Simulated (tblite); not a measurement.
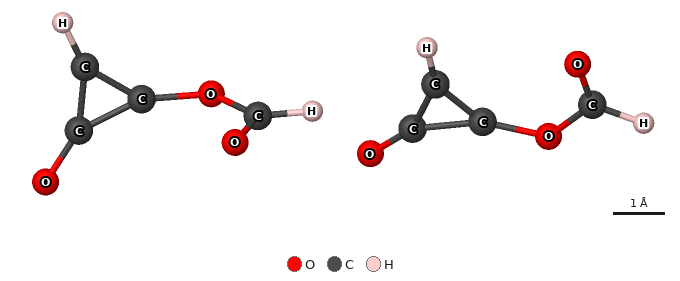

Two geometries of C4H2O3, drawn at one scale. One is the start of a relaxation, the other its converged end. Style: ball-and-stick. Shown at a tilt.

These are results of GFN2-xTB geometry optimisation, gas phase (tblite 0.8.0), not measurements. 

Q: Which one is relaxed?

A: The right one is the relaxed one. The atom that moves furthest after the best rigid fit is an O atom (1.55 Å). By element the largest moves are O 1.55 Å, H 0.83 Å, C 0.46 Å. Near-neighbour distances that change, for instance: C–O 1.285 → 1.187 Å, C–O 1.260 → 1.187 Å, C–O 1.394 → 1.337 Å, C–C 1.384 → 1.440 Å. Bond angles that change, for instance: O–C–H 121.9° → 107.8°, O–C–O 118.1° → 126.0°, O–C–H 120.0° → 126.3°. Among other motions, torsion angles change about C–O by about 90°. After 88 geometry steps the energy has fallen by 26.6 kcal/mol.
